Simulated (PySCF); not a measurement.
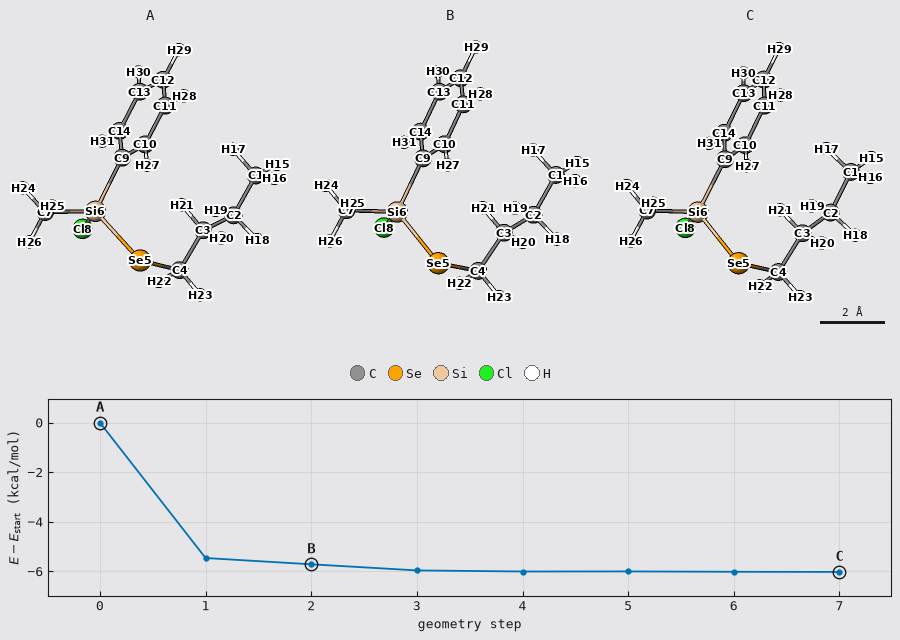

Frames of a relaxation of C₁₁H₁₇ClSeSi, marked on the history of the run. The picture is a ball-and-stick view, seen face on.

The start comes from GFN2-xTB. Its atoms were then displaced at random by about 0.01 Å.

Computed with PBE0-D3(BJ)/def2-SVP geometry optimisation, gas phase in PySCF 2.14.0, density-fitted response routines. 

Describe the path.

The largest move after the best rigid fit is that of H15, 0.34 Å. By element the largest moves are H 0.34 Å, C 0.25 Å, Se 0.10 Å, Cl 0.10 Å, Si 0.09 Å. Among the contacts that change: Si6–Cl8 2.043 → 2.091 Å, C4–H23 1.059 → 1.101 Å, Se5–Si6 2.306 → 2.270 Å, Si6–C7 1.898 → 1.865 Å. Bond angles that change, for instance: C2–C3–C4 111.6° → 115.5°, C3–C4–Se5 112.8° → 116.1°, Se5–Si6–C9 109.4° → 112.5°. Over 7 geometry steps the energy falls by 6.02 kcal/mol. From step 0 to 2: H atoms move most (0.17 Å), energy −5.71 kcal/mol. From step 2 to 7: H15 moves most (0.26 Å), energy −0.31 kcal/mol.

```tsv
step	E − E(0), kcal/mol
0	0.00
1	-5.46
2	-5.71
3	-5.96
4	-6.01
5	-6.00
6	-6.02
7	-6.02
```

The PBE0-D3(BJ)/def2-SVP geometry optimisation behind this (31 atoms in its input) took 8.1 min of wall time on 2 threads of Intel Xeon Platinum 8259CL, with a peak memory of 3.3 GiB. The host was shared with other jobs.
